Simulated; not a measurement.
# H interstitial in BAs: how the atoms around it move

An H interstitial in BAs, a crystal with space group F4̄3m: charge state −1, in a supercell of 55 atoms whose total spin moment was set to 2 μB. The atoms were relaxed with r²SCAN.

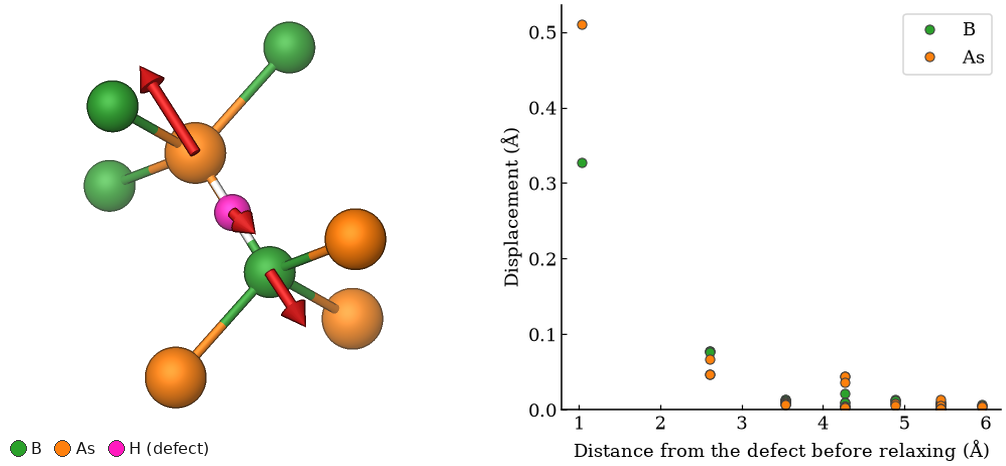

Left: the surroundings of the defect before relaxing, with arrows 3 times as long as the displacements. Right: how far each other atom moves.

The nearest neighbours of the H atom are one B and one As. Their distance from it grows from 1.04 to 1.46 Å on average. They don't all do so alike: afterwards they lie between 1.20 and 1.71 Å away. H itself leaves the site's centre by 0.18 Å. The largest displacement of another atom is 0.51 Å; beyond 5.1 Å, half the shortest distance between a defect and its periodic image, no atom moves by more than 0.02 Å.

Cost of the run (relaxation of atoms, r2SCAN, spin-polarised, B27As27H, 55 atoms, charge -1, k-mesh 2×2×2, cutoff 500 eV): 22 min of wall time on 4 threads of Arm Neoverse V1, shared host.
